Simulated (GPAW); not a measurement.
# Ga chain with a P atom on top of one atom: one junction, four ways to compute it

The conductance of a Ga chain with a P atom on top of one atom at zero bias, for electrons of each energy, on one geometry (GPAW), by PBE and DZP basis; PBE and SZP basis; PBE and SZ basis; RPBE and DZP basis. SZ, SZP and DZP are atomic-orbital bases of growing size. The atoms stand where they were built, without relaxation. Both spins are treated alike.

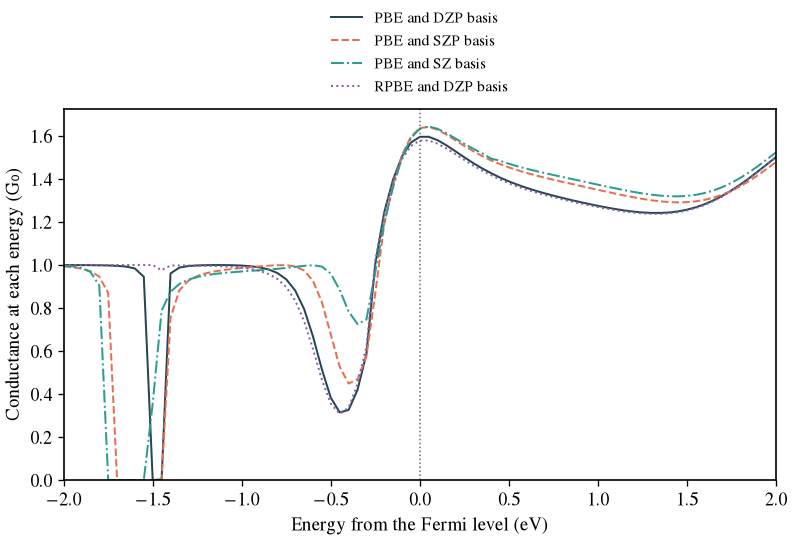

| run | conductance at the Fermi level (G₀ = 2e²/h) |
| --- | --- |
| PBE and DZP basis | 1.60 |
| PBE and SZP basis | 1.64 |
| PBE and SZ basis | 1.63 |
| RPBE and DZP basis | 1.58 |

At the Fermi level the conductances lie within 4 % of each other. The largest difference from the first one anywhere in the window is 1.00 G₀. Peaks and dips narrower than the step between energies can be missed or misdrawn.

Measured cost of this study's runs, whether or not they are used above (GPAW, transmission, Ga11P, 12 atoms, k-mesh 1×1×3, transverse mesh 1×1), all on 1 thread of Arm Neoverse V1, shared host:

| level | basis | wall time |
| --- | --- | --- |
| PBE, LCAO | dzp | 50 s |
| PBE, LCAO | szp(dzp) | 38 s |
| PBE, LCAO | sz(dzp) | 26 s |
| RPBE, LCAO | dzp | 40 s |
